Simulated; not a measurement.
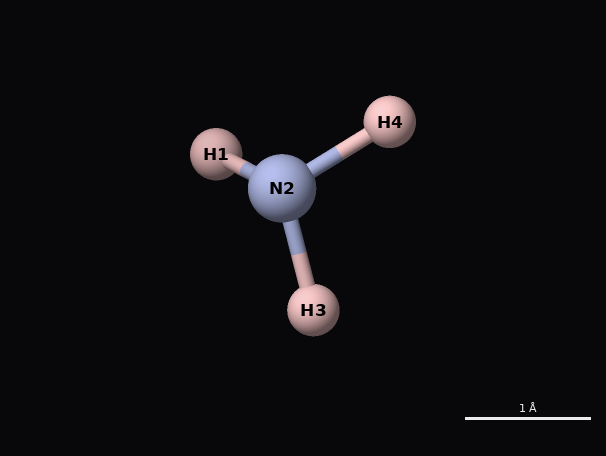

The atoms are numbered. The computed structure is the end point of a PBE0-D4/def2-TZVP optimisation.

Give these bond angles: H1–N2–H3.

| angle | degrees |
| --- | --- |
| H1–N2–H3 | 107.1 |

The PBE0-D4/def2-TZVP relaxation behind this (4 atoms in its input) took 1.9 s (wall time) on 4 threads of AMD EPYC. The host was shared, so the time is rough. The program was a development build.
